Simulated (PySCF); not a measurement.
# C₅H₉BO₃ (SMILES OB(O)CC1=COCC1): what the fields show

```xyz
18

O    -3.0915    0.0099   -1.3169
B    -2.0909   -0.3367   -0.4861
O    -2.2610   -0.1680    0.8513
C    -0.7383   -0.9528   -1.1086
C     0.4396   -0.7249   -0.2252
C     0.9971   -1.5438    0.6590
O     2.0288   -1.0059    1.3826
C     2.2135    0.3366    0.9308
C     1.1455    0.6094   -0.1439
H    -3.8700    0.3515   -0.8745
H    -1.5193   -0.4326    1.3966
H    -0.5527   -0.5193   -2.0917
H    -0.8766   -2.0260   -1.2528
H     0.7715   -2.5680    0.8925
H     2.1211    1.0003    1.7961
H     3.2306    0.4223    0.5356
H     1.5887    0.8848   -1.1025
H     0.4549    1.4047    0.1459
```

Geometry: GFN2-xTB.

The calculation used PBE0/pcSseg-1, SCF density, gas phase, non-relativistic in PySCF.

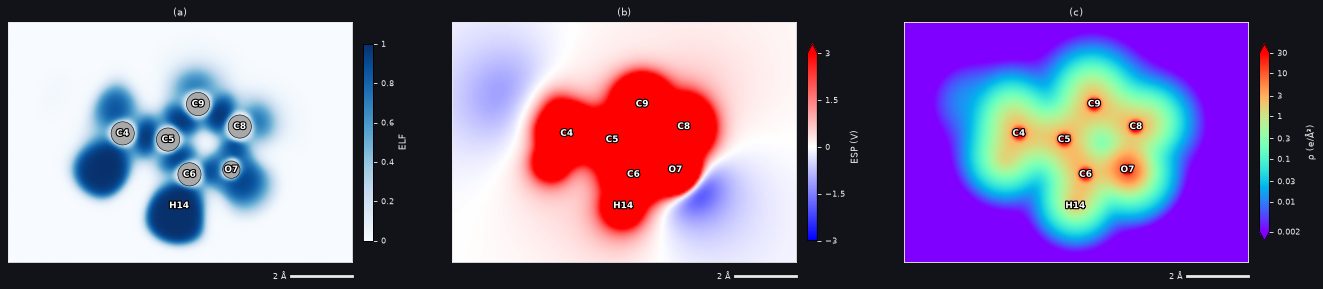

Figure 1. (a) electron localisation function; (b) electrostatic potential; (c) total electron density on the plane of atoms C5, C9 and C8. Grey discs cover the atomic cores in the ELF map.

> Interpret the plot.

- The section cuts through C, O and H sites.
- C–C (1.33 Å): ρ is about 2.3 e/Å³ halfway; the ELF peaks at about 0.90 between the atoms; a multiple bond.
- C–O (1.37 Å): the density is about 2.3 e/Å³ at the midpoint, with its minimum of 1.9 e/Å³ about 0.5 Å from C; the ELF peaks at about 0.90 between the atoms; a shared but strongly polarised pair.
- C–O (1.43 Å): ρ is about 2 e/Å³ halfway, with its minimum of 1.7 e/Å³ about 0.5 Å from C; the ELF peaks at about 0.90 between the atoms; a shared but strongly polarised pair.
- C–C (1.49 Å): ρ at the midpoint is about 1.7 e/Å³; the ELF peaks at about 0.95 between the atoms; localised, covalent bonding.
- The ELF also peaks beside O7, away from the bonds: lone-pair regions.
- In this plane, outside the dense part of the molecule, the potential is most negative (−1.9 V) near O7.

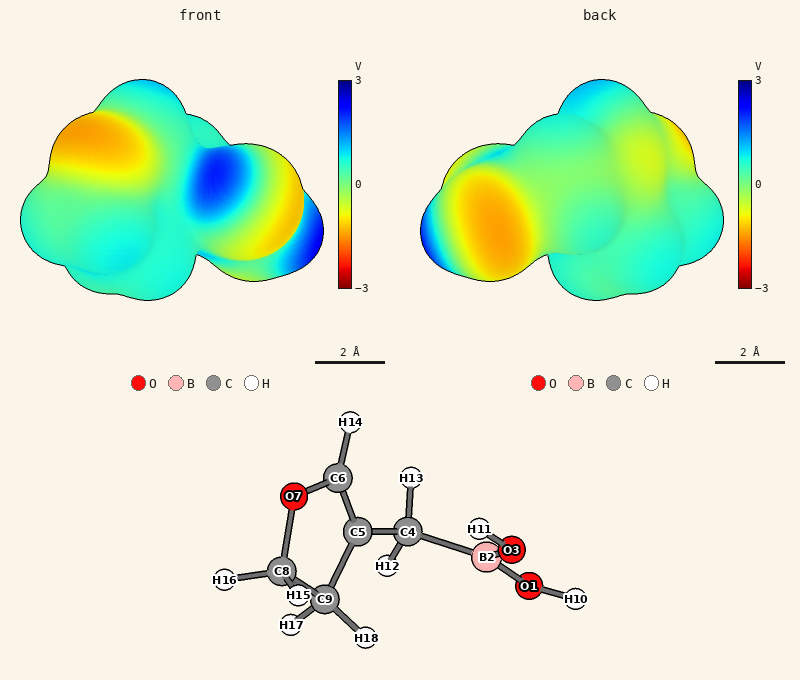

Figure 2. The electrostatic potential painted on the density surface at 0.002 e/bohr³, seen from the front and from behind; the colour scale runs from red (negative) to blue (positive). The bare structure is drawn below in the same view.

> Which sites attract a positive test charge, and which a negative one?

A positive charge is drawn to the negative regions and a negative charge to the positive ones. The most negative region (about −1.4 V) lies over O1 and O7, the most positive (about +2.2 V) over H10.

Run time: the PBE0/pcSseg-1 NMR shielding run behind this (18 atoms in its input) took 75 s on one thread of Arm Neoverse N1, with a peak memory of 0.87 GiB. The host was shared with other jobs.
